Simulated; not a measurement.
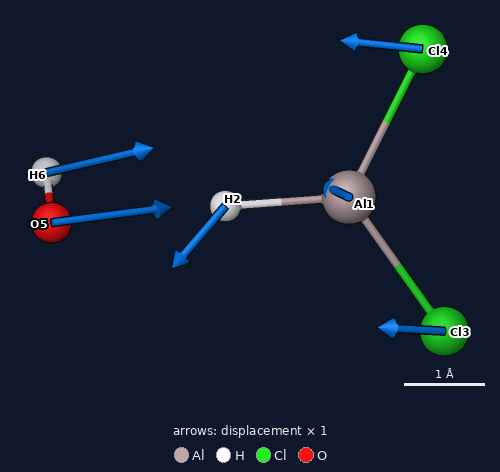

A relaxation of AlH2OCl2 (multiplicity 2). The starting structure is drawn; blue arrows show the displacements, at their true length. The two geometries are superimposed by the best rigid fit.

A ball-and-stick model, seen face on.

The run was meant to prepare an end point of a later path (reaction) calculation, from a guessed geometry; whether the relaxed structure still is that end point isn't judged here.

Method: UKS PBE0/def2-SVP.

The input:
```yaml
crystal:
  periodic: [false, false, false]
  atoms:
    - { symbol: Al, position_ang: [0.005814, 0.008032, -0.127556] }
    - { symbol: H, position_ang: [-0.005956, -0.047047, 1.435336] }
    - { symbol: Cl, position_ang: [1.801047, 0.024607, -1.198403] }
    - { symbol: Cl, position_ang: [-1.789136, 0.014784, -1.203306] }
    - { symbol: O, position_ang: [0.013025, 0.002832, 3.643229] }
    - { symbol: H, position_ang: [-0.539194, -0.80431, 3.6078] }
magnetization:
  spin_polarized: true
  initial_magnetization: 1
basis:
  gaussian: { orbitals: def2-SVP }
hamiltonian:
  xc: pbe0
relax:
  f_tol: 0.03
  max_steps: 50
```

Launched with:
```bash
dft run input.yaml --threads 2 --pin off --max-ram 3072MiB --backend cpu --events-out ev --progress --plain --runs-dir out
```

Question: What did the optimiser do to the structure, and how much energy did it gain?

Answer: O5 moves most after the best rigid fit: 1.66 Å. Largest moves by element: O 1.66 Å, H 1.60 Å, Cl 1.09 Å, Al 0.92 Å. Near-neighbour distances that change, for instance: Al1–O5 3.771 → 2.018 Å, H2–O5 2.209 → 0.972 Å, Al1–H2 1.564 → 2.485 Å, Al1–Cl3 2.090 → 2.159 Å. New bonds form, among them: Al1–O5 (3.77 → 2.02 Å), H2–O5 (2.21 → 0.97 Å). Bonds break, among them: Al1–H2 (1.56 → 2.48 Å). Bond angles that change, for instance: Cl3–Al1–Cl4 118.2° → 115.6°. Over 29 accepted moves (34 points after the start) the energy falls by 61.1 kcal/mol. Largest force component: 0.15 eV/Å at the start, 0.019 eV/Å at the end. The line search rejected the trial steps at points 1, 8, 15, 29, 32 of the run, counted from 0.

Limits of the set-up: the start holds two separate molecules, 2.2 Å apart at their closest, whose relative position is a soft coordinate and is computed without a dispersion correction.

Timing: the PBE0/def2-SVP relaxation behind this (6 atoms in its input) needed 95 s of wall time on 2 threads of Arm Neoverse V1, with a peak memory of 0.24 GiB. The host was shared with other jobs. The program was a development build.
